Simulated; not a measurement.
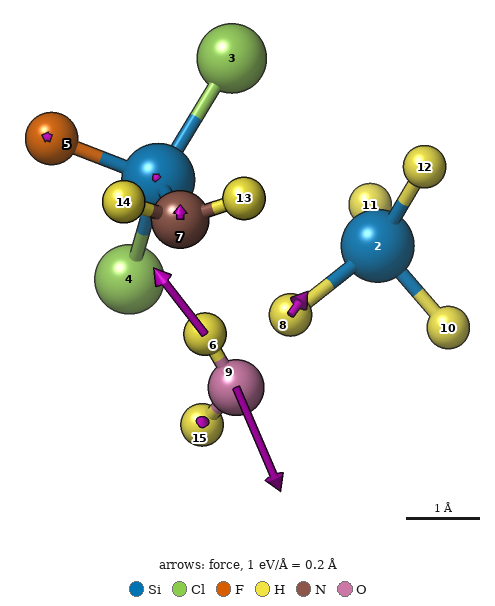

Starting geometry of Si$_{2}$NH$_{8}$OCl$_{2}$F (started from a transition state, displaced along its imaginary mode) with the computed forces as purple arrows. Style: ball-and-stick. Shown at a tilt.

Level of theory: RKS PBE0-D4/def2-TZVP. (force threshold 0.005 eV/Å; at most 200 steps)

What follows when this structure is relaxed?

It isn't relaxed: the largest force vector, on the O atom, is 8.08 eV/Å. The final displacements have little in common with the starting forces (cosine between the two patterns −0.05). Over 84 accepted moves (99 points after the start) the energy falls by 47.4 kcal/mol. The largest force component goes from 6.1 to 0.0012 eV/Å. The line search rejected the trial steps at points 6, 20, 24, 30, 33, 53, 54, 57 and more of the run, counted from 0. The forces were under the threshold at step 72 (counted from 0), but the run went on from there. The largest move after the best rigid fit is that of an H atom, 1.55 Å. Largest moves by element: H 1.55 Å, Cl 0.94 Å, F 0.80 Å, Si 0.71 Å, N 0.49 Å, O 0.32 Å. Among the contacts that change: Si–Si 3.177 → 4.340 Å, Cl–Si 3.259 → 3.799 Å, H–Si 1.679 → 1.487 Å, H–O 0.883 → 0.960 Å. Bond angles that change, for instance: H–Si–H 93.3° → 108.8°, H–Si–H 123.4° → 108.9°, F–Si–N 98.8° → 111.6°.

The PBE0-D4/def2-TZVP run behind this (15 atoms in its input) took 4.3 min of wall time on one NVIDIA H100 GPU, with 4 threads of AMD EPYC 7R13. Command: `dft run in.yaml --threads 4 --pin off --events-out ev --progress --plain --max-ram 66560MiB --backend cuda --devices 0, --max-vram 37GiB`. The host and GPU were shared with other jobs. The program was a development build.
